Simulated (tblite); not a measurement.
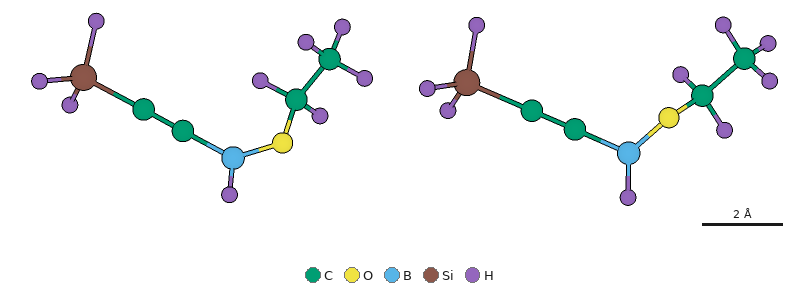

Two geometries of C$_{4}$H$_{9}$BOSi, drawn at one scale. One is the start of a relaxation, the other its converged end. The picture is a ball-and-stick view, seen from a free direction.

The calculation used tblite 0.8.0, GFN2-xTB geometry optimisation, gas phase. 

Q: Which geometry has the lower energy?

A: The left one is the relaxed one. The O atom moves most after the best rigid fit: 0.82 Å. By element the largest moves are O 0.82 Å, H 0.80 Å, B 0.45 Å, Si 0.42 Å, C 0.40 Å. Some distances before and after: B–O 1.447 → 1.328 Å, C–H 1.131 → 1.087 Å, C–O 1.381 → 1.409 Å, C–C 1.501 → 1.525 Å. Among the angles between lasting bonds that change: C–O–B 114.0° → 125.4°, O–B–C 118.7° → 123.8°, C–C–O 115.0° → 109.9°. Among other motions, groups turn about C–O by about 60°. Over 117 geometry steps the energy falls by 26.5 kcal/mol. The run took 1.2 s on 1 thread of Arm Neoverse N1 (shared host).
